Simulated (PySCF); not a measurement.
Run report: C⁺, atomic calculation

C⁺, configuration 1s2 2s2 2p1, multiplicity 2. Computed at this level: unrestricted HF, Sapporo-DZP-2012, spin-free X2C-1e, Gaussian nucleus (PySCF).

### Input file
```python
from pyscf import gto, scf, dft, mp, cc
import basis_set_exchange as bse
mol = gto.M(atom="C 0 0 0", charge=1, spin=1, symmetry="D2h",
            basis=gto.basis.parse(bse.get_basis("Sapporo-DZP-2012", elements=["C"], fmt="nwchem", header=False)),
            nucmod="G")
mf = scf.UHF(mol).sfx2c1e()
mf.irrep_nelec = {'Ag': (2, 2), 'B2u': (1, 0)}
mf.kernel()
```

The script is an equivalent of what the driver set up; the driver started from orbitals of its own, so the log can be shorter than this script's would be, and it computed the properties (radii, ⟨L²⟩, response) afterwards. It held the occupations shell by shell, which the script's counts by irreducible representation don't always enforce.

Hardware: 1 thread of Arm Neoverse V2, 23 GiB of memory available, shared host.

The run was one of a batch that the task file lists, launched with:
```bash
OMP_NUM_THREADS=1 python <driver script> TASK.json OUT
```

### Output (extracts)
```
damping factor = 0
level_shift factor = 0
DIIS = <class 'pyscf.scf.diis.CDIIS'>
diis_start_cycle = 1
diis_space = 10
diis_damp = 0
SCF conv_tol = 1e-09
SCF conv_tol_grad = None
number electrons alpha = 3  beta = 2
cycle= 1 E= -37.301811051001  delta_E= -0.00363  |g|= 0.022  |ddm|= 0.0428
cycle= 2 E= -37.3021314752987  delta_E= -0.00032  |g|= 0.00659  |ddm|= 0.0129
cycle= 3 E= -37.302163089412  delta_E= -3.16e-05  |g|= 0.000137  |ddm|= 0.00554
cycle= 4 E= -37.3021631109107  delta_E= -2.15e-08  |g|= 3.75e-05  |ddm|= 0.000249
cycle= 5 E= -37.3021631126944  delta_E= -1.78e-09  |g|= 4.25e-06  |ddm|= 9.58e-05
cycle= 6 E= -37.3021631127122  delta_E= -1.77e-11  |g|= 3.75e-07  |ddm|= 1.03e-05
converged SCF energy = -37.3021631127122  <S^2> = 0.75671216  2S+1 = 2.0067009
```

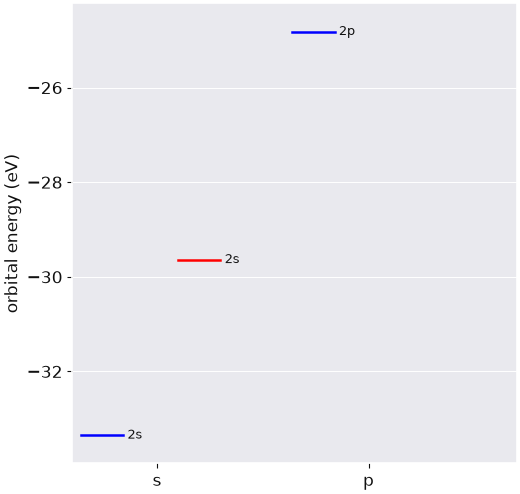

*Orbital energies of the mean field, from the top down to −33.3 eV, by angular momentum, α spin at the left of each column and β at the right; ×n counts the orbitals under one label.*

The highest filled orbital is 2p α at −24.8 eV, the lowest empty one p α at −9.85 eV.

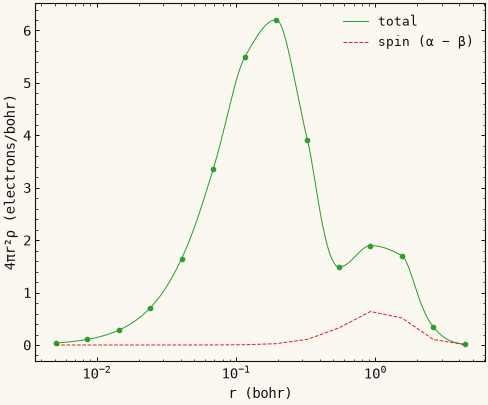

*Spherically averaged radial density 4πr²ρ of the mean field and its spin part; markers are the stored points, which are sparse, and the line is a monotone interpolation between them.*

The largest stored value is 6.21 electrons/bohr at r = 0.19 bohr. Root-mean-square radii of the shells: 1s 0.311, 2s 1.62, 2p 1.66 bohr.

### Results in brief

```tsv
quantity	value
outcome	converged
total energy	−37.302163 hartree
⟨S²⟩	0.757
⟨L²⟩	2.02
SCF iterations	6
```

The PySCF run behind this took 0.04 s of wall time on one thread of Arm Neoverse V2. The machine was shared with other jobs, which can slow a run. Work shared with other runs, such as the integrals, isn't counted.
